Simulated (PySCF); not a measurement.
## Electronic structure of C6H8O2Si (SMILES CC(=O)OC1=CC=C[SiH2]1) in real space

```yaml
atoms:
  - { symbol: C, position_ang: [3.1663, -0.6471, -0.3014] }
  - { symbol: C, position_ang: [1.6793, -0.6748, -0.0909] }
  - { symbol: O, position_ang: [1.0476, -1.6687, 0.2028] }
  - { symbol: O, position_ang: [1.1229, 0.5162, -0.2618] }
  - { symbol: C, position_ang: [-0.2409, 0.5537, -0.0824] }
  - { symbol: C, position_ang: [-0.9822, 1.6595, -0.2104] }
  - { symbol: C, position_ang: [-2.3989, 1.4445, 0.0289] }
  - { symbol: C, position_ang: [-2.7742, 0.1971, 0.3401] }
  - { symbol: Si, position_ang: [-1.2747, -0.9666, 0.3760] }
  - { symbol: H, position_ang: [3.5761, -1.6406, -0.1500] }
  - { symbol: H, position_ang: [3.6190, 0.0533, 0.3970] }
  - { symbol: H, position_ang: [3.3835, -0.3043, -1.3107] }
  - { symbol: H, position_ang: [-0.5994, 2.6362, -0.4663] }
  - { symbol: H, position_ang: [-3.0736, 2.2858, -0.0538] }
  - { symbol: H, position_ang: [-3.8066, -0.0437, 0.5316] }
  - { symbol: H, position_ang: [-1.0585, -1.4413, 1.7368] }
  - { symbol: H, position_ang: [-1.3927, -1.9473, -0.6955] }
```

Geometry: GFN2-xTB.

All numbers below come from PBE0/pcSseg-1, SCF density, gas phase, non-relativistic in PySCF.

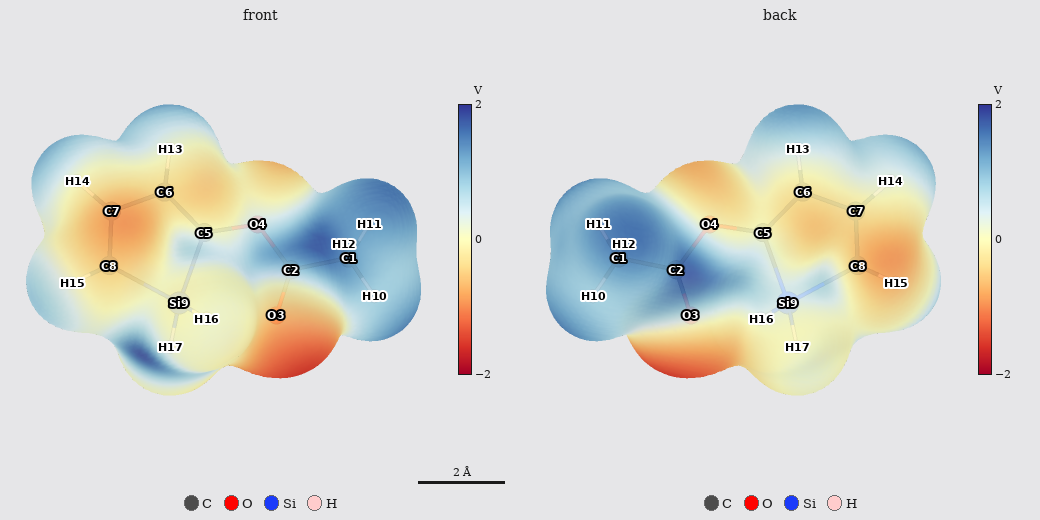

Figure 1. The electrostatic potential painted on the density surface at 0.004 e/bohr³, seen from the front and from behind; red is negative and blue positive.

> Where is the surface potential most negative and most positive?

The most negative region (about −1.5 V) lies over O3, the most positive (about +1.7 V) over C2 and Si9. O3 is a likely acceptor of a hydrogen bond.

> What dipole moment does the calculation give?

Its dipole moment is 2.34 D.

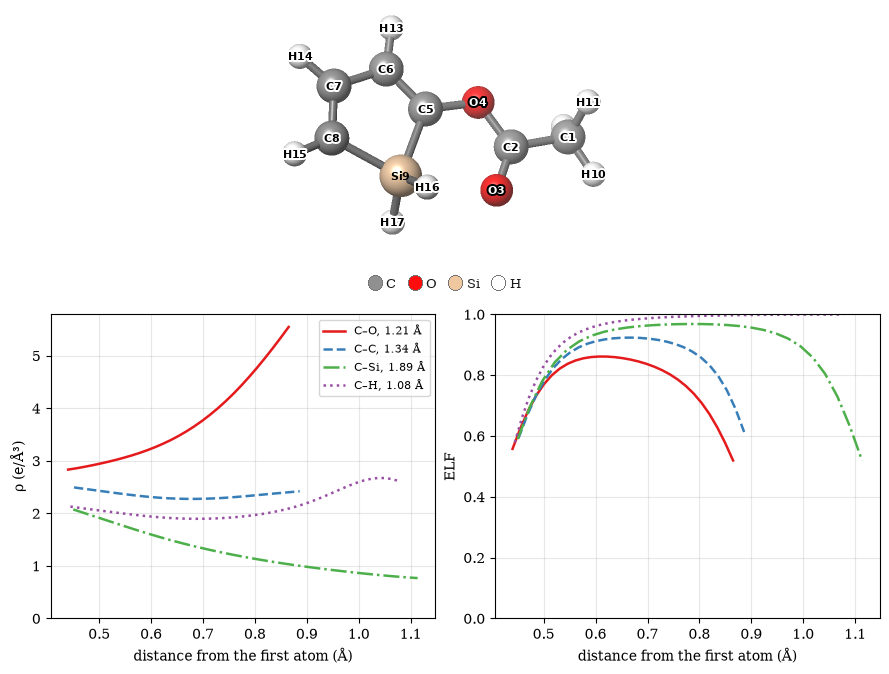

Figure 2. Electron density and ELF along straight lines between neighbouring atoms. The curves leave out the atomic cores. The structure is drawn too.

> What kind of bonding do the profiles show?

C–O (1.21 Å): the density is about 3.3 e/Å³ at the midpoint; the ELF peaks at about 0.85 between the atoms (a short, multiple covalent bond).
C–C (1.34 Å): ρ at the midpoint is about 2.3 e/Å³; the ELF peaks at about 0.90 between the atoms; a multiple bond.
C–Si (1.89 Å): the density is about 0.92 e/Å³ at the midpoint; the ELF peaks at about 0.95 between the atoms (localised, covalent bonding).
C–H (1.08 Å): ρ at the midpoint is about 2 e/Å³; the ELF climbs to about 1 towards the hydrogen, as it does in any bond to H; a covalent bond by its length.

Cost: the PBE0/pcSseg-1 NMR shielding run behind this (17 atoms in its input) took 2.6 min of wall time on one thread of Intel Xeon at 2.5 GHz, with a peak memory of 0.89 GiB. The host was shared with other jobs.
